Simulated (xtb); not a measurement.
# C2H8B2S (SMILES BSBCC) at GFN2-xTB

Wanted: an optimisation with harmonic vibrations of C2H8B2S. 

The calculation is run with xtb 6.7.1.

10 further runs of the same task are left out: 10 set aside as unsound or not needed.

## 1. The molecule

C2H8B2S: 13 atoms, total charge 0, spin state singlet. SMILES: `BSBCC`. The coordinates come from a GFN2-xTB relaxation. This is one conformer, not always the lowest. The run starts from this shape.

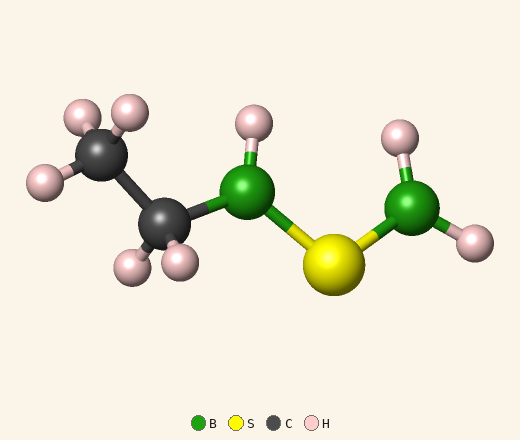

The structure, seen from a chosen angle (boron green, sulfur yellow, carbon dark grey, hydrogen pink).

## 2. An optimisation with harmonic vibrations at GFN2-xTB

Contents of detailed.inp:

```
$chrg 0
$spin 0
$end
```

Contents of geom.xyz:

```xyz
13

B     -0.16382000     2.71802000     1.68661000
S     -1.09032000     1.66342000     0.61143000
B      0.00263000     0.28116000     0.24533000
C     -0.53836000    -0.89155000    -0.65324000
C      0.51463000    -1.87190000    -1.17627000
H      0.92205000     2.43372000     2.00628000
H     -0.68395000     3.69435000     2.05691000
H      1.07943000     0.27815000     0.70215000
H     -1.11455000    -0.50133000    -1.49727000
H     -1.26852000    -1.45500000    -0.05971000
H      0.04927000    -2.67463000    -1.74487000
H      1.22165000    -1.36105000    -1.82525000
H      1.06986000    -2.31335000    -0.35207000
```

Launch:

```sh
$ xtb --ohess vtight -I detailed.inp -- geom.xyz | tee out.txt
```

Log:

```text
* xtb version 6.7.1
   ID    Z sym.   atoms
    1    5 B      1, 3
    2   16 S      2
    3    6 C      4, 5
    4    1 H      6-13

           -------------------------------------------------
          |                Calculation Setup                |
           -------------------------------------------------

          program call               : xtb --ohess vtight -I detailed.inp -- geom.xyz
          coordinate file            : geom.xyz
          omp threads                :                     1

           -------------------------------------------------
          |                 G F N 2 - x T B                 |
           -------------------------------------------------

      * Hamiltonian:
        H0-scaling (s, p, d)           1.850000    2.230000    2.230000
        zeta-weighting                 0.500000
      * Dispersion:
        s8                             2.700000
        a1                             0.520000
        a2                             5.000000
        s9                             5.000000
      * Repulsion:
        kExp                           1.500000    1.000000
        rExp                           1.000000
      * Coulomb:
        alpha                          2.000000
        third order                    shell-resolved
        anisotropic                    true
        a3                             3.000000
        a5                             4.000000
        cn-shift                       1.200000
        cn-exp                         4.000000
        max-rad                        5.000000

          ...................................................
          :                      SETUP                      :
          :.................................................:
          :  # basis functions                  34          :
          :  # atomic orbitals                  33          :
          :  # shells                           19          :
          :  # electrons                        28          :
          :  max. iterations                   250          :
          :  Hamiltonian                  GFN2-xTB          :
          :  restarted?                      false          :
          :  GBSA solvation                  false          :
          :  PC potential                    false          :
          :  electronic temp.          300.0000000     K    :
          :  accuracy                    1.0000000          :
          :  -> integral cutoff          0.2500000E+02      :
          :  -> integral neglect         0.1000000E-07      :
          :  -> SCF convergence          0.1000000E-05 Eh   :
          :  -> wf. convergence          0.1000000E-03 e    :
          :  Broyden damping             0.4000000          :
          :  net charge                          0          :
          :  unpaired electrons                  0          :
          ...................................................

 iter      E             dE          RMSdq      gap      omega  full diag
   1    -13.9114570 -0.139115E+02  0.902E+00    5.23       0.0  T
   2    -14.2042897 -0.292833E+00  0.624E+00    2.51       1.0  T
   3    -14.2379339 -0.336441E-01  0.359E+00    3.75       1.0  T
[... 8 lines of this table left out ...]
  12    -14.2680748 -0.451644E-08  0.529E-04    3.58      52.4  T

   *** convergence criteria satisfied after 12 iterations ***

         #    Occupation            Energy/Eh            Energy/eV
      -------------------------------------------------------------
         1        2.0000           -0.7025058             -19.1162
       ...           ...                  ...                  ...
         8        2.0000           -0.4694445             -12.7742
         9        2.0000           -0.4522566             -12.3065
        10        2.0000           -0.4430977             -12.0573
[... 8 lines of this table left out ...]
        19                          0.0067795               0.1845
       ...                                ...                  ...
        33                          0.6248137              17.0020
      -------------------------------------------------------------
                  HL-Gap            0.1314352 Eh            3.5765 eV
             Fermi-level           -0.3393375 Eh           -9.2338 eV

 SCC (total)                   0 d,  0 h,  0 min,  0.005 sec
 SCC setup                      ...        0 min,  0.000 sec (  1.412%)
 Dispersion                     ...        0 min,  0.000 sec (  0.826%)
 classical contributions        ...        0 min,  0.000 sec (  0.279%)
 integral evaluation            ...        0 min,  0.001 sec ( 14.719%)
 iterations                     ...        0 min,  0.002 sec ( 49.901%)
 molecular gradient             ...        0 min,  0.002 sec ( 31.556%)
 printout                       ...        0 min,  0.000 sec (  1.165%)

[... 3 lines left out ...]
         :: total energy             -14.100925983169 Eh    ::
[... 39 lines left out ...]
          :   energy convergence         0.1000000E-06 Eh   :
          :   grad. convergence          0.2000000E-03 Eh/α :
[... 26 lines left out ...]
 * total energy  :   -14.1009260 Eh     change       -0.2746242E-08 Eh
[... 15 lines left out ...]
 * total energy  :   -14.1009265 Eh     change       -0.5160392E-06 Eh
[... 16 lines left out ...]
 * total energy  :   -14.1009265 Eh     change       -0.3017129E-07 Eh
[... 15 lines left out ...]
 * total energy  :   -14.1009284 Eh     change       -0.1823203E-05 Eh
[... 16 lines left out ...]
 * total energy  :   -14.1009299 Eh     change       -0.1562259E-05 Eh
[... 15 lines left out ...]
 * total energy  :   -14.1009315 Eh     change       -0.1628389E-05 Eh
[... 16 lines left out ...]
 * total energy  :   -14.1009333 Eh     change       -0.1792065E-05 Eh
[... 15 lines left out ...]
 * total energy  :   -14.1009340 Eh     change       -0.6884699E-06 Eh
[... 15 lines left out ...]
 * total energy  :   -14.1009345 Eh     change       -0.4573909E-06 Eh
[... 15 lines left out ...]
 * total energy  :   -14.1009351 Eh     change       -0.5700164E-06 Eh
[... 15 lines left out ...]
 * total energy  :   -14.1009359 Eh     change       -0.8635064E-06 Eh
[... 15 lines left out ...]
 * total energy  :   -14.1009371 Eh     change       -0.1156306E-05 Eh
[... 16 lines left out ...]
 * total energy  :   -14.1009382 Eh     change       -0.1162596E-05 Eh
[... 16 lines left out ...]
 * total energy  :   -14.1009391 Eh     change       -0.8463983E-06 Eh
[... 15 lines left out ...]
 * total energy  :   -14.1009396 Eh     change       -0.5517276E-06 Eh
[... 15 lines left out ...]
 * total energy  :   -14.1009400 Eh     change       -0.4100884E-06 Eh
[... 15 lines left out ...]
 * total energy  :   -14.1009404 Eh     change       -0.3680900E-06 Eh
[... 15 lines left out ...]
 * total energy  :   -14.1009408 Eh     change       -0.3704564E-06 Eh
[... 15 lines left out ...]
 * total energy  :   -14.1009412 Eh     change       -0.3720749E-06 Eh
[... 15 lines left out ...]
 * total energy  :   -14.1009415 Eh     change       -0.3588338E-06 Eh
[... 26 lines left out ...]
 * total energy  :   -14.1009418 Eh     change       -0.3320331E-06 Eh
[... 15 lines left out ...]
 * total energy  :   -14.1009419 Eh     change       -0.7181158E-07 Eh
[... 4 lines left out ...]
   *** GEOMETRY OPTIMIZATION CONVERGED AFTER 22 ITERATIONS ***
[... 2 lines left out ...]
 total energy gain   :        -0.0000159 Eh       -0.0100 kcal/mol
[... 15 lines left out ...]
 final structure:
[... 37 lines left out ...]
          |                Final Singlepoint                |
[... 18 lines left out ...]
          :  -> SCF convergence          0.1000000E-05 Eh   :
          :  -> wf. convergence          0.1000000E-03 e    :
[... 10 lines left out ...]
   *** convergence criteria satisfied after 3 iterations ***
[... 28 lines left out ...]
         :: total energy             -14.100941917862 Eh    ::
[... 86 lines left out ...]
molecular dipole:
[... 34 lines left out ...]
 * 5 distinct bonds (by element types)

   Z      Z             #   av. dist./Å        max./Å        min./Å
   1 H    5 B           3     1.1677376     1.1694398     1.1665994
   1 H    6 C           5     1.0906902     1.0960529     1.0873818
   5 B    6 C           1     1.5734264     1.5734264     1.5734264
   6 C    6 C           1     1.5305941     1.5305941     1.5305941
   5 B   16 S           2     1.7842206     1.8001074     1.7683337

           -------------------------------------------------
          |               Frequency Printout                |
           -------------------------------------------------
 projected vibrational frequencies (cm⁻¹)
eigval :       -0.00    -0.00     0.00     0.00     0.00     0.00
eigval :       22.13    82.63   150.57   212.49   279.49   294.40
eigval :      328.39   518.62   753.64   768.02   795.78   797.14
eigval :      838.84   918.10   973.54  1031.91  1057.93  1114.33
eigval :     1169.93  1223.07  1312.03  1415.77  1451.86  1508.75
eigval :     1510.53  2645.67  2655.05  2705.81  2926.26  2960.58
eigval :     3025.19  3035.87  3041.62
 reduced masses (amu)
   1: 11.36   2: 17.17   3: 16.67   4: 23.50   5: 12.78   6: 10.29   7: 10.26   8:  8.09
   9: 10.31  10:  2.46  11:  1.89  12: 12.62  13: 15.52  14:  3.14  15:  9.83  16:  5.05
  17:  3.69  18: 14.89  19:  7.02  20:  6.55  21:  2.64  22:  6.37  23:  4.62  24:  7.38
  25:  2.53  26:  3.43  27:  5.40  28:  2.95  29:  1.83  30:  1.54  31:  1.56  32:  1.76
  33:  1.44  34:  2.15  35:  1.90  36:  1.56  37:  1.86  38:  1.95  39:  1.34
 IR intensities (km·mol⁻¹)
   1:  0.11   2:  0.26   3:  0.02   4:  0.38   5:  0.05   6:  0.46   7:  3.54   8:  0.15
   9:  0.32  10:  0.02  11:  0.16  12:  0.01  13:  3.62  14:  1.31  15: 16.88  16: 85.49
  17:142.80  18: 45.58  19: 27.43  20: 32.37  21: 15.87  22: 85.71  23:  1.68  24:102.47
  25: 93.02  26:  1.39  27: 28.82  28:  0.68  29: 18.66  30:  3.12  31:  3.16  32: 40.88
Molecule has no symmetry elements
It seems to be the C1 point group
  33:136.79  34: 95.16  35: 19.22  36: 27.17  37: 45.49  38: 41.59  39: 29.97
 Raman intensities (Ä⁴*amu⁻¹)
   1:  0.00   2:  0.00   3:  0.00   4:  0.00   5:  0.00   6:  0.00   7:  0.00   8:  0.00
   9:  0.00  10:  0.00  11:  0.00  12:  0.00  13:  0.00  14:  0.00  15:  0.00  16:  0.00
  17:  0.00  18:  0.00  19:  0.00  20:  0.00  21:  0.00  22:  0.00  23:  0.00  24:  0.00
  25:  0.00  26:  0.00  27:  0.00  28:  0.00  29:  0.00  30:  0.00  31:  0.00  32:  0.00
  33:  0.00  34:  0.00  35:  0.00  36:  0.00  37:  0.00  38:  0.00  39:  0.00
 output can be read by thermo (or use thermo option).
 writing <g98.out> molden fake output.
 recommended (thermochemical) frequency scaling factor: 1.0
           -------------------------------------------------
          |             Thermodynamic Functions             |
           -------------------------------------------------

c1  symmetry found (for desy threshold:  0.10E+00) used in thermo

          ...................................................
          :                      SETUP                      :
          :.................................................:
          :  # frequencies                          33      :
          :  # imaginary freq.                       0      :
          :  linear?                             false      :
          :  only rotor calc.                    false      :
          :  symmetry                               c1      :
          :  rotational number                       1      :
          :  scaling factor                  1.0000000      :
          :  rotor cutoff                   50.0000000 cm⁻¹ :
          :  imag. cutoff                  -20.0000000 cm⁻¹ :
          :.................................................:

    mode    ω/cm⁻¹     T·S(HO)/kcal·mol⁻¹    T·S(FR)/kcal·mol⁻¹   T·S(vib)
   ------------------------------------------------------------------------
       1     22.13    -1.91816 (  3.69%)    -1.29708 ( 96.31%)    -1.32002
       2     82.63    -1.14115 ( 88.18%)    -0.90748 ( 11.82%)    -1.11352
       3    150.57    -0.79457 ( 98.80%)    -0.72983 (  1.20%)    -0.79379
       4    212.49    -0.60291 ( 99.69%)    -0.62782 (  0.31%)    -0.60298
       5    279.49    -0.45820 ( 99.90%)    -0.54666 (  0.10%)    -0.45829
       6    294.40    -0.43188 ( 99.92%)    -0.53127 (  0.08%)    -0.43197
   ------------------------------------------------------------------------

   temp. (K)  partition function   enthalpy   heat capacity  entropy
                                   cal/mol     cal/K/mol   cal/K/mol   J/K/mol
 298.15  VIB   260.                 3118.134     18.854     19.410
         ROT  0.146E+06              888.752      2.981     26.609
         INT  0.379E+08             4006.887     21.835     46.019
         TR   0.769E+27             1481.254      4.968     39.243
         TOT                        5488.1404    26.8032    85.2620   356.7364

       T/K    H(0)-H(T)+PV         H(T)/Eh          T*S/Eh         G(T)/Eh
   ------------------------------------------------------------------------
    298.15    0.874591E-02    0.107905E+00    0.405107E-01    0.673945E-01
   ------------------------------------------------------------------------

         :::::::::::::::::::::::::::::::::::::::::::::::::::::
         ::                  THERMODYNAMIC                  ::
         :::::::::::::::::::::::::::::::::::::::::::::::::::::
         :: total free energy         -14.033547447631 Eh   ::
         ::.................................................::
         :: total energy              -14.100941917862 Eh   ::
         :: zero point energy           0.099159305477 Eh   ::
         :: G(RRHO) w/o ZPVE           -0.031764835245 Eh   ::
         :: G(RRHO) contrib.            0.067394470231 Eh   ::
         :::::::::::::::::::::::::::::::::::::::::::::::::::::

optimized geometry written to: xtbopt.xyz

           -------------------------------------------------
          | TOTAL ENERGY              -14.100941917862 Eh   |
          | TOTAL ENTHALPY            -13.993036703888 Eh   |
          | TOTAL FREE ENERGY         -14.033547447631 Eh   |
          | GRADIENT NORM               0.000032452028 Eh/α |
          | HOMO-LUMO GAP               3.577662556167 eV   |
           -------------------------------------------------

------------------------------------------------------------------------
------------------------------------------------------------------------
 total:
 * wall-time:     0 d,  0 h,  0 min,  0.346 sec
 *  cpu-time:     0 d,  0 h,  0 min,  0.346 sec
 * ratio c/w:     1.000 speedup
 SCF:
 * wall-time:     0 d,  0 h,  0 min,  0.005 sec
 *  cpu-time:     0 d,  0 h,  0 min,  0.005 sec
 * ratio c/w:     1.000 speedup
 ANC optimizer:
 * wall-time:     0 d,  0 h,  0 min,  0.074 sec
 *  cpu-time:     0 d,  0 h,  0 min,  0.074 sec
 * ratio c/w:     1.000 speedup
 analytical hessian:
 * wall-time:     0 d,  0 h,  0 min,  0.261 sec
 *  cpu-time:     0 d,  0 h,  0 min,  0.261 sec
 * ratio c/w:     1.000 speedup
```

Standard error:

```text
normal termination of xtb
```

Wall time 0.37 s (1 thread of Intel Xeon 6975P-C (Granite Rapids), shared host).

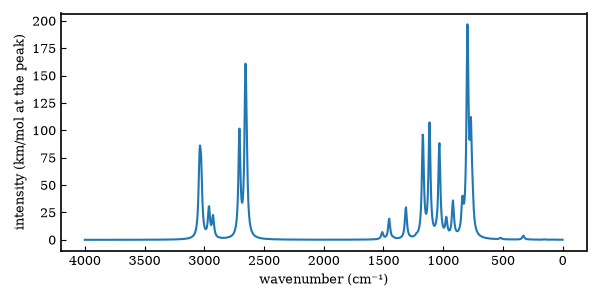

Harmonic infrared spectrum, unscaled, lines broadened by 10 cm⁻¹.

## 3. Summary of results

Level: GFN2-xTB.

```
                      quantity          value
       total energy at the end   -14.10094 Eh
                 dipole moment         1.33 D
                   HOMO energy      -11.02 eV
                   LUMO energy       -7.44 eV
                 HOMO–LUMO gap        3.58 eV
             dispersion energy  -18.13 kJ/mol
mean polarisability (D4 model)     71.3 bohr³
    lowest harmonic wavenumber        22 cm⁻¹
   highest harmonic wavenumber      3042 cm⁻¹
             zero-point energy   260.3 kJ/mol
```

What this shows: At the final geometry: Bond lengths: B1–S2 1.768 Å, S2–B3 1.800 Å, B3–C4 1.573 Å, C4–C5 1.531 Å, B1–H6 1.167 Å, B1–H7 1.167 Å, B3–H8 1.169 Å, C4–H9 1.094 Å, C4–H10 1.096 Å, C5–H11 1.088 Å, C5–H12 1.087 Å, C5–H13 1.087 Å. Some angles: B1–S2–B3 105.3°, S2–B3–C4 118.6°, B3–C4–C5 115.8°, S2–B1–H6 120.6°, S2–B1–H7 117.3°, S2–B3–H8 118.8°, C4–B3–H8 122.6°, B3–C4–H9 110.2°, B3–C4–H10 108.4°, C5–C4–H9 109.0°. All 33 modes are real, though the softest (22 cm⁻¹) is within numerical noise. Mulliken charges run from -0.25 on S2 to +0.29 on B3.
